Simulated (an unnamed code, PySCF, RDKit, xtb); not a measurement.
**Isomers of CH4CdO2, a sample narrowed down**

Which of a sample of isomers of CH4CdO2 is the most stable in the gas at 298.15 K, and what are its properties? The sample is small against all isomers, and the most stable one of this formula need not be in it. One structure proposed beforehand is put among the starts (marked given), to see whether the search confirms or beats it.

Plan: many cheap relaxations first (GFN2-xTB), then density-functional screening, relaxation at PBE0-D4/def2-SVP, vibrations and a final energy. The numbers are computed, not measured.

1 further run of the same task is left out (set aside as unsound or not needed).

**1. Drawing up candidates**

Isomers were drawn by moving bonds and hydrogen atoms under normal valences; this is a sample, not all of them. O–O, O–halogen and N–halogen bonds and N–N–N chains are not drawn. That gives 1 candidate.

```
label        SMILES     spin
 c072  C[O][Cd][OH]  singlet
```

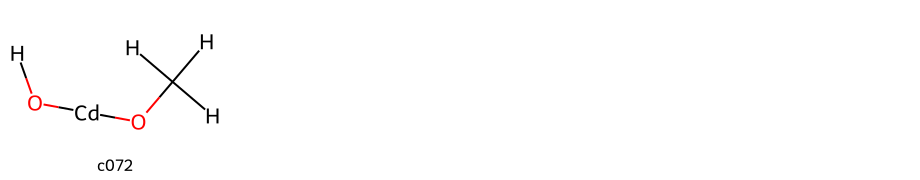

Structural formulas of the candidates.

Candidates are built by distance geometry, with a force field where one applies, in up to four conformers (letters a to d). 4 more come from a given structure, shaken or with two atoms exchanged.

**2. Cheap relaxation of all starts**

All 8 starts are relaxed the same way. One of them, c072d (drawn by moving bonds, embedded by distance geometry), in full:

Input file start.xyz:

```xyz
8
c072d
C     -1.624205    -0.038790    -1.617181
Cd     0.820667     0.872231    -3.297412
O     -0.892065     0.534819    -2.548473
O      3.013243     1.073916    -3.069942
H     -1.958576     0.748907    -0.875524
H     -2.495084    -0.537456    -2.068796
H     -1.046654    -0.766134    -1.007508
H      3.287047     1.911662    -2.749685
```

Command:

```sh
$ xtb start.xyz --gfn 2 --opt
```

What it wrote, shortened:

```text
* xtb version 6.7.1
[...]
          :  # basis functions                  20          :
[...]
          :  # electrons                        22          :
[...]
          :  Hamiltonian                  GFN2-xTB          :
[...]
          :  net charge                          0          :
          :  unpaired electrons                  0          :
[...]
   *** convergence criteria satisfied after 12 iterations ***
[...]
   *** GEOMETRY OPTIMIZATION CONVERGED AFTER 38 ITERATIONS ***
[...]
   *** convergence criteria satisfied after 3 iterations ***
[...]
         ::                     SUMMARY                     ::
         :::::::::::::::::::::::::::::::::::::::::::::::::::::
         :: total energy             -12.851777633555 Eh    ::
         :: gradient norm              0.000720039166 Eh/a0 ::
         :: HOMO-LUMO gap              2.743876324421 eV    ::
         ::.................................................::
         :: SCC energy               -12.926243784842 Eh    ::
         :: -> isotropic ES            0.118394745455 Eh    ::
         :: -> anisotropic ES          0.002954047637 Eh    ::
         :: -> anisotropic XC         -0.001166336670 Eh    ::
         :: -> dispersion             -0.003465562918 Eh    ::
         :: repulsion energy           0.074466151287 Eh    ::
         :: add. restraining           0.000000000000 Eh    ::
         :: total charge               0.000000000000 e     ::
         :::::::::::::::::::::::::::::::::::::::::::::::::::::
[...]
        11        2.0000           -0.3953386             -10.7577 (HOMO)
        12                         -0.2945030              -8.0138 (LUMO)
[...]
     #   Z          covCN         q      C6AA      α(0)
     1   6          3.838     0.048    19.737     6.320
     2  48          1.699     0.464   190.398    26.486
     3   8          1.585    -0.413    21.140     6.205
     4   8          1.543    -0.564    24.394     6.663
     5   1          0.923     0.047     2.353     2.399
     6   1          0.924     0.064     2.151     2.293
     7   1          0.923     0.056     2.245     2.343
     8   1          0.815     0.296     0.730     1.341
[...]
     #   Z sym  total        # sym  WBO       # sym  WBO       # sym  WBO
 ---------------------------------------------------------------------------
     1   6      3.966 --     3      1.022     6      0.958     5      0.950
                             7      0.943
     2  48      1.841 --     4      0.864     3      0.789
     3   8      2.113 --     1      1.022     2      0.789     4      0.261
     4   8      2.038 --     8      0.893     2      0.864     3      0.261
     5   1      0.998 --     1      0.950
     6   1      0.996 --     1      0.958
     7   1      0.997 --     1      0.943
     8   1      0.912 --     4      0.893
 ---------------------------------------------------------------------------
[...]
molecular dipole:
                 x           y           z       tot (Debye)
 q only:        0.353       0.329      -0.321
   full:        0.688       0.649      -0.782       3.120
molecular quadrupole (traceless):
[...]
          | TOTAL ENERGY              -12.851777633555 Eh   |
          | GRADIENT NORM               0.000720039166 Eh/α |
          | HOMO-LUMO GAP               2.743876324421 eV   |
           -------------------------------------------------
[...]
```

**3. The minima found**

8 of the 8 relaxations converged; 5 ended on a minimum already found. 3 distinct structures remain:

```
label    start              SMILES after     spin  energy (kcal/mol)        note
c072d    drawn              C[O][Cd][OH]  singlet                0.0            
 c051  altered              C[O][Cd][OH]  singlet                2.1            
 c203  altered  [CH][O][Cd][OH].[H][H] ‡  singlet               63.7  fell apart
```

‡ marks the bonded skeleton alone, with all bonds drawn single: no Lewis structure was assigned that passes a check against the bond lengths.

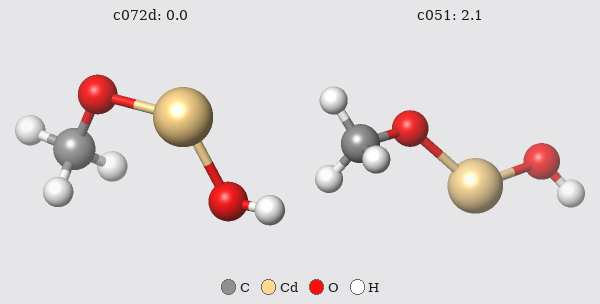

The 2 lowest minima that did not fall apart, with their GFN2-xTB energies in kcal/mol.

**4. Screening with a density functional**

A choice of the minima (the low ones first, few conformers of a pattern, up to a cap) and the lowest that fell apart get a single point at r2SCAN-D4/def2-SVP on the tight-binding geometry, and one at HF/STO-3G for comparison. The lowest singlets are also tried as triplets at the same geometry (label ending in t). The first, c051:

Input file input.yaml:

```yaml
basis:
  gaussian: {orbitals: def2-SVP}
crystal:
  periodic: [false, false, false]
  atoms:
    - {symbol: C, position_ang: [0.460476, 1.725762, 0.070186]}
    - {symbol: Cd, position_ang: [-0.574143, -1.110305, -0.100159]}
    - {symbol: O, position_ang: [0.258527, 0.488013, 0.694923]}
    - {symbol: O, position_ang: [-0.787651, -2.793167, 0.824843]}
    - {symbol: H, position_ang: [-0.482875, 2.211203, -0.217208]}
    - {symbol: H, position_ang: [1.113051, 1.651962, -0.811161]}
    - {symbol: H, position_ang: [0.958799, 2.364619, 0.808867]}
    - {symbol: H, position_ang: [-1.218072, -3.498360, 0.333740]}
magnetization: {spin_polarized: false, initial_magnetization: 0}
output: {orbitals: {seedname: orbitals}}
scf: {lower_state_search: off}
total_charge: 0
hamiltonian: {xc: r2scan, dispersion: d4}
```

Command:

```sh
$ dft run input.yaml --threads 2 --pin off --max-ram 5220MiB --events-out events.jsonl --progress --plain --runs-dir runs
```

What it wrote, shortened:

```text
Warning: RAYON_NUM_THREADS=2 ignored (pool sized by the plan → 2); use --threads N
Functional definition: r2SCAN
  name "r2SCAN"
[...]
984 factors; their error is unknown
[...]
mean field -9754.01828135 eV, -358.4535603287 hartree, gradient 4.0e-6 eV, S^2 0.000000; 0 other end points of the search recorded, 0 dependent functions left out
reference -9754.01829519 eV, -358.4535608371 hartree; 23, 23 occupied and 70, 70 virtual orbitals, 984 factors
Total energy: -9754.04757304 eV, -358.4546367782 hartree
Checks for a lower state left out: stability, starts, cluster_reference, orbital_swaps, neighbouring_geometries, increment
```

It took 1.6 s on 2 threads of Arm Neoverse V2, shared host.

Relative energies in kcal/mol, each column from its lowest structure that stays in one piece:

```
label                    SMILES     spin  GFN2-xTB  HF/STO-3G  r2SCAN-D4/def2-SVP
 c051              C[O][Cd][OH]  singlet       2.1        0.0                 0.0
c072d              C[O][Cd][OH]  singlet       0.0        9.1                 8.1
c051t              C[O][Cd][OH]  triplet         –          –                58.6
 c203  [CH][O][Cd][OH].[H][H] ‡  singlet      63.7      146.5                73.9
```

‡ marks the bonded skeleton alone, with all bonds drawn single: no Lewis structure was assigned that passes a check against the bond lengths.

**5. Relaxing the best candidates**

3 candidates are relaxed at PBE0-D4/def2-SVP (chosen among the lowest in one piece, with other spins of them). The first, c051:

Input file input.yaml:

```yaml
crystal:
  periodic: [false, false, false]
  atoms:
    - symbol: C
      position_ang: [0.460476, 1.725762, 0.070186]
    - symbol: Cd
      position_ang: [-0.574143, -1.110305, -0.100159]
    - symbol: O
      position_ang: [0.258527, 0.488013, 0.694923]
    - symbol: O
      position_ang: [-0.787651, -2.793167, 0.824843]
    - symbol: H
      position_ang: [-0.482875, 2.211203, -0.217208]
    - symbol: H
      position_ang: [1.113051, 1.651962, -0.811161]
    - symbol: H
      position_ang: [0.958799, 2.364619, 0.808867]
    - symbol: H
      position_ang: [-1.218072, -3.498360, 0.333740]
basis:
  gaussian:
    orbitals: def2-SVP
hamiltonian:
  xc: {name: PBE0}
  dispersion: d4
relax:
  f_tol: 0.003
scf:
  lower_state_search: "off"
```

Command:

```sh
$ dft run input.yaml --threads 2 --pin off --max-ram 5220MiB --events-out events.jsonl --progress --plain --runs-dir runs
```

What it wrote, shortened:

```text
Warning: RAYON_NUM_THREADS=2 ignored (pool sized by the plan → 2); use --threads N
[...]
Functional definition: PBE0
  name "PBE0"
[...]
1007 factors; integrals over basis functions are off by at most 3.0e-4 eV
[...]
mean field -9749.23053352 eV, -358.2776138412 hartree, gradient 1.3e-6 eV, S^2 0.000000; 0 other end points of the search recorded, 0 dependent functions left out
[...]
reference -9749.23056529 eV, -358.2776150085 hartree; 23, 23 occupied and 70, 70 virtual orbitals, 1007 factors
relax step   1: F+E_penalty+E_count = -9749.33310717 eV  Δ(F+E_penalty+E_count) = +0.000e0 eV  max|allowed force component| = 1.205e0 eV/Å  Δτ_max = 0.0000 Å  (17 SCF iters, accepted)
[...]
relax step   6: F+E_penalty+E_count = -9749.99050091 eV  Δ(F+E_penalty+E_count) = -1.304e-2 eV  max|allowed force component| = 1.668e-1 eV/Å  Δτ_max = 0.1349 Å  (21 SCF iters, accepted)
[...]
Total energy: -9750.00059678 eV, -358.3059131438 hartree
Atom 0 at     0.438507     1.686452     0.058990 Å, force    -0.000185    -0.000146    -0.000051 eV/Å
Atom 1 at    -0.225256    -1.146380     0.615133 Å, force    -0.000040     0.000224    -0.000147 eV/Å
Atom 2 at     0.354273     0.684220     1.018815 Å, force     0.000238     0.000019     0.000426 eV/Å
Atom 3 at    -0.658103    -3.040000     0.362801 Å, force     0.000018    -0.000279     0.000001 eV/Å
Atom 4 at    -0.535670     1.948709    -0.404991 Å, force    -0.000102     0.000103    -0.000145 eV/Å
Atom 5 at     1.138742     1.459331    -0.772317 Å, force     0.000096    -0.000011    -0.000075 eV/Å
Atom 6 at     0.813485     2.610622     0.538349 Å, force     0.000053     0.000126     0.000012 eV/Å
Atom 7 at    -1.597866    -3.163227     0.187251 Å, force    -0.000077    -0.000036    -0.000019 eV/Å
Dipole moment:    -0.314710     0.090770    -0.238660 e Å
Checks for a lower state left out: stability, starts, cluster_reference, orbital_swaps, neighbouring_geometries, increment
```

Run time: 31 s. Hardware: 2 threads of Arm Neoverse V2, shared host.

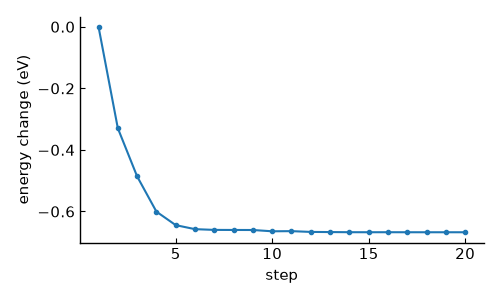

Energy along the run, all evaluated steps.

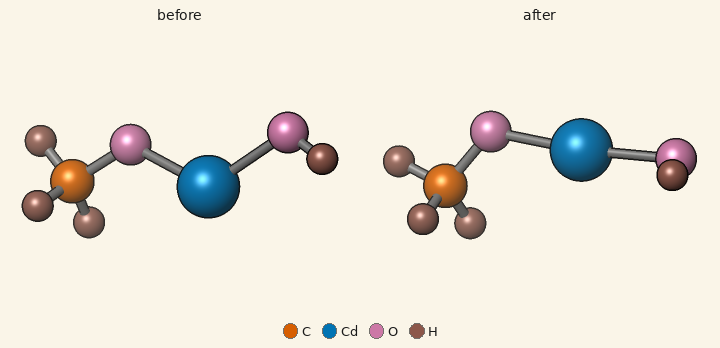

Before and after, at one scale.

After the run. Bond lengths: C1–O3 1.390 Å, Cd2–O3 1.962 Å, Cd2–O4 1.959 Å, C1–H5 1.110 Å, C1–H6 1.110 Å, C1–H7 1.107 Å, O4–H8 0.964 Å. Angles: C1–O3–Cd2 123.3°, O3–Cd2–O4 173.6°, O3–C1–H5 113.9°, O3–C1–H6 114.1°, O3–C1–H7 108.9°, Cd2–O4–H8 111.3°, H5–C1–H6 106.8°, H5–C1–H7 106.3°, H6–C1–H7 106.3°.

**6. The relaxed candidates**

```
label     spin  r2SCAN-D4/def2-SVP (kcal/mol)  PBE0-D4/def2-SVP, relaxed (kcal/mol)     time                                note
c072d  singlet                            8.1                                   0.0     37 s                same minimum as c051
 c051  singlet                            0.0                                   0.0     31 s                                    
c051t  triplet                           58.6                                  35.7  4.3 min  rearranged to [CH2][O][Cd].[OH2] ‡
```

‡ marks the bonded skeleton alone, with all bonds drawn single: no Lewis structure was assigned that passes a check against the bond lengths.

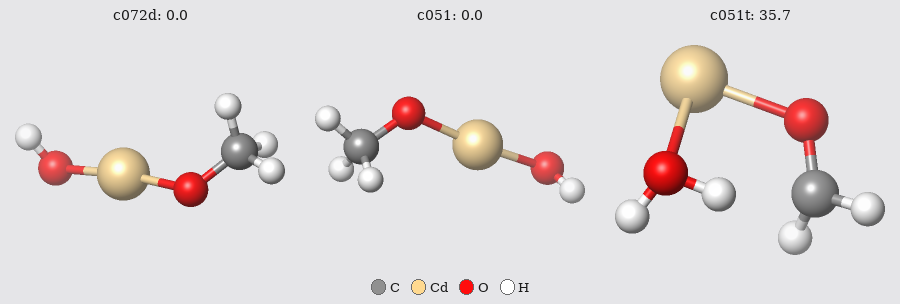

The relaxed structures, with energies at PBE0-D4/def2-SVP in kcal/mol.

**7. Vibrations and thermal terms**

The lowest few in one piece go on as finalists. Harmonic vibrations at PBE0-D4/def2-SVP test each finalist and give the zero-point energy and the thermal terms. The first, c051:

Input file input.yaml:

```yaml
crystal:
  periodic: [false, false, false]
  atoms:
    - {symbol: C, position_ang: [0.438507, 1.686452, 0.058990]}
    - {symbol: Cd, position_ang: [-0.225256, -1.146380, 0.615133]}
    - {symbol: O, position_ang: [0.354273, 0.684220, 1.018815]}
    - {symbol: O, position_ang: [-0.658103, -3.040000, 0.362801]}
    - {symbol: H, position_ang: [-0.535670, 1.948709, -0.404991]}
    - {symbol: H, position_ang: [1.138742, 1.459331, -0.772317]}
    - {symbol: H, position_ang: [0.813485, 2.610622, 0.538349]}
    - {symbol: H, position_ang: [-1.597866, -3.163227, 0.187251]}
basis:
  gaussian: {orbitals: def2-SVP}
hamiltonian: {xc: pbe0, dispersion: d4}
scf: {lower_state_search: off}
phonons: {}
```

Command:

```sh
$ dft run input.yaml --threads 2 --pin off --max-ram 5220MiB --events-out events.jsonl --progress --plain --runs-dir runs
```

What it wrote, shortened:

```text
Warning: RAYON_NUM_THREADS=2 ignored (pool sized by the plan → 2); use --threads N
[... 2 set-up lines as earlier in the session ...]
[...]
1008 factors; integrals over basis functions are off by at most 2.5e-4 eV
[...]
mean field -9749.89964645 eV, -358.3022032877 hartree, gradient 5.8e-6 eV, S^2 0.000000; 0 other end points of the search recorded, 0 dependent functions left out
[...]
reference -9749.89967892 eV, -358.3022044811 hartree; 23, 23 occupied and 70, 70 virtual orbitals, 1008 factors
[...]
1008 factors; integrals over basis functions are off by at most 2.6e-4 eV
mean field -9749.89948117 eV, -358.3021972138 hartree, gradient 1.8e-6 eV, S^2 0.000000; 0 other end points of the search recorded, 0 dependent functions left out
[...]
reference -9749.89951365 eV, -358.3021984073 hartree; 23, 23 occupied and 70, 70 virtual orbitals, 1008 factors
[...]
1008 factors; integrals over basis functions are off by at most 2.5e-4 eV
[...]
Atom 1 at    -0.225256    -1.146380     0.615133 Å, force    -0.000197     0.000316    -0.000089 eV/Å
Atom 2 at     0.354273     0.684220     1.018815 Å, force     0.000301    -0.000034     0.000451 eV/Å
Atom 3 at    -0.658103    -3.040000     0.362801 Å, force     0.000126    -0.000300    -0.000052 eV/Å
Atom 4 at    -0.535670     1.948709    -0.404991 Å, force    -0.000125     0.000198    -0.000185 eV/Å
Atom 5 at     1.138742     1.459331    -0.772317 Å, force     0.000103    -0.000035    -0.000087 eV/Å
Atom 6 at     0.813485     2.610622     0.538349 Å, force     0.000055     0.000112    -0.000014 eV/Å
Atom 7 at    -1.597866    -3.163227     0.187251 Å, force    -0.000076    -0.000039    -0.000007 eV/Å
Dipole moment:    -0.314710     0.090770    -0.238661 e Å
Vibrations: 89.00 106.00 121.90 160.62 230.84 513.17 637.43 805.82 1162.87 1174.08 1193.50 1470.04 1470.44 1483.09 2958.12 3016.30 3062.80 3890.55 cm⁻¹, zero-point energy 1.459703 eV
Checks for a lower state left out: stability, starts, cluster_reference, orbital_swaps, neighbouring_geometries, increment
```

Wall time 61 s (2 threads of Arm Neoverse V2, shared host).

**8. Zero-point energy and free-energy terms**

At 298.15 K and 1 atm, ideal gas, rigid rotor and harmonic oscillator:

```
label                SMILES     spin  point group  lowest mode (cm⁻¹)  zero-point (kcal/mol)  G − E (kcal/mol)
 c051          C[O][Cd][OH]  singlet           C1                  89                   33.7              13.5
c051t  [CH2][O][Cd].[OH2] ‡  triplet           C1                 113                   32.5              11.8
```

Chiral structures get −RT ln 2 for their mirror image.

‡ marks the bonded skeleton alone, with all bonds drawn single: no Lewis structure was assigned that passes a check against the bond lengths.

**9. Last filter: a higher level**

Single points at CCSD(T)/def2-SVP + MP2/def2-TZVPP - MP2/def2-SVP on the refined geometries decide the order.

c051, CCSD(T)/def2-SVP:

Changes to input.yaml since step 7:

```diff
@@ -12,5 +12,6 @@
 basis:
-  gaussian: {orbitals: def2-SVP}
-hamiltonian: {xc: pbe0, dispersion: d4}
-scf: {lower_state_search: off}
-phonons: {}
+  gaussian:
+    orbitals: def2-SVP
+correlation:
+  method: ccsd_t
+  frozen_orbitals: {O: 1, Cd: 0, H: 0, C: 1}
```

Command:

```sh
$ dft run input.yaml --threads 2 --pin off --max-ram 5220MiB --events-out events.jsonl --progress --plain --runs-dir runs
```

What it wrote, shortened:

```text
Warning: RAYON_NUM_THREADS=2 ignored (pool sized by the plan → 2); use --threads N
Functional definition: HF
  name "HF"
[...]
941 factors; integrals over basis functions are off by at most 9.4e-4 eV
[...]
mean field -9702.79479240 eV, -356.5711318303 hartree, gradient 2.0e-6 eV, S^2 0.000000; 0 other end points of the search recorded, 0 dependent functions left out
3 core orbitals not correlated: weight in the atoms' cores, before any rotation towards them, 1.000 or more for the frozen orbitals, at most 0.000 for the correlated occupied ones
reference -9702.79479240 eV, -356.5711318303 hartree; 20, 20 occupied and 70, 70 virtual orbitals, 941 factors
second order -24.43274902 eV of doubles, -0.00000000 eV of singles
cycle   1  -23.88626136 eV  change    5.5e-1 eV  update   1.4e-1
[...]
cycle  11  -24.62860459 eV  change    4.8e-5 eV  update   2.0e-5
perturbative correction -0.61012071 eV, -0.0224215225 hartree
Total energy: -9728.03351770 eV, -357.4986378775 hartree
```

Wall time 9.9 s (2 threads of Arm Neoverse V2, shared host).

**10. c051 at MP2/def2-TZVPP**

Changes to input.yaml since step 9:

```diff
@@ -13,5 +13,5 @@
   gaussian:
-    orbitals: def2-SVP
+    orbitals: def2-TZVPP
 correlation:
-  method: ccsd_t
+  method: mp2
   frozen_orbitals: {O: 1, Cd: 0, H: 0, C: 1}
```

Command:

```sh
$ dft run input.yaml --threads 2 --pin off --max-ram 5220MiB --events-out events.jsonl --progress --plain --runs-dir runs
```

What it wrote:

```text
Warning: RAYON_NUM_THREADS=2 ignored (pool sized by the plan → 2); use --threads N
[... 2 set-up lines as earlier in the session ...]
  exchange = exact_x
  correlation = 0
1294 factors; integrals over basis functions are off by at most 9.7e-4 eV
mean field evaluation 1: about -9704.7588 eV, gradient 5.3e1 eV
mean field evaluation 2: about -9705.1349 eV, gradient 5.3e1 eV
mean field evaluation 4: about -9710.2421 eV, gradient 3.5e0 eV
mean field evaluation 8: about -9710.2982 eV, gradient 3.1e-1 eV
mean field -9710.29853488 eV, -356.8468892802 hartree, gradient 7.4e-6 eV, S^2 0.000000; 0 other end points of the search recorded, 0 dependent functions left out
3 core orbitals not correlated: weight in the atoms' cores, before any rotation towards them, 1.000 or more for the frozen orbitals, at most 0.000 for the correlated occupied ones
reference -9710.29853488 eV, -356.8468892802 hartree; 20, 20 occupied and 182, 182 virtual orbitals, 1294 factors
second order -37.58495342 eV of doubles, -0.00000000 eV of singles
Total energy: -9747.88348830 eV, -358.2281108423 hartree
```

It took 2.5 s on 2 threads of Arm Neoverse V2, shared host.

**11. c051t at CCSD(T)/def2-SVP**

Input file input.yaml:

```yaml
crystal:
  periodic: [false, false, false]
  atoms:
    - symbol: C
      position_ang: [0.218178, 1.298170, 0.315773]
    - symbol: Cd
      position_ang: [-2.054348, -0.586432, -0.189156]
    - symbol: O
      position_ang: [-1.070676, 1.148210, 0.554795]
    - symbol: O
      position_ang: [0.099217, -1.515127, 0.379459]
    - symbol: H
      position_ang: [0.591801, 1.282570, -0.728236]
    - symbol: H
      position_ang: [0.494766, -0.610385, 0.525573]
    - symbol: H
      position_ang: [0.763723, 1.980460, 0.991162]
    - symbol: H
      position_ang: [0.685451, -1.957739, -0.245339]
basis:
  gaussian: {orbitals: def2-SVP}
correlation: {method: ccsd_t, frozen_orbitals: {O: 1, Cd: 0, H: 0, C: 1}}
magnetization: {spin_polarized: true, initial_magnetization: 2}
scf: {omitted_lower_state_checks: [cluster_reference]}
```

Command:

```sh
$ dft run input.yaml --threads 2 --pin off --max-ram 5220MiB --events-out events.jsonl --progress --plain --runs-dir runs
```

What it wrote, shortened:

```text
Warning: RAYON_NUM_THREADS=2 ignored (pool sized by the plan → 2); use --threads N
[... 2 set-up lines as earlier in the session ...]
[...]
941 factors; integrals over basis functions are off by at most 1.4e-3 eV
[...]
mean field -9701.85321452 eV, -356.5365294813 hartree, gradient 8.3e-6 eV, S^2 2.015615; 0 other end points of the search recorded, 0 dependent functions left out
3 core orbitals not correlated: weight in the atoms' cores, before any rotation towards them, 1.000 or more for the frozen orbitals, at most 0.000 for the correlated occupied ones
reference -9701.85321452 eV, -356.5365294813 hartree; 21, 19 occupied and 69, 71 virtual orbitals, 941 factors
second order -23.61341080 eV of doubles, -0.00000000 eV of singles
cycle   1  -23.24599002 eV  change    3.7e-1 eV  update   1.2e-1
[...]
cycle  13  -23.92670070 eV  change   -8.2e-6 eV  update   1.4e-5
perturbative correction -0.56871353 eV, -0.0208998368 hartree
Total energy: -9726.34862875 eV, -357.4367193506 hartree
Checks for a lower state left out: cluster_reference
```

Wall time 42 s (2 threads of Arm Neoverse V2, shared host); peak memory 1 GiB.

(Part 1 of 2 ends here.)
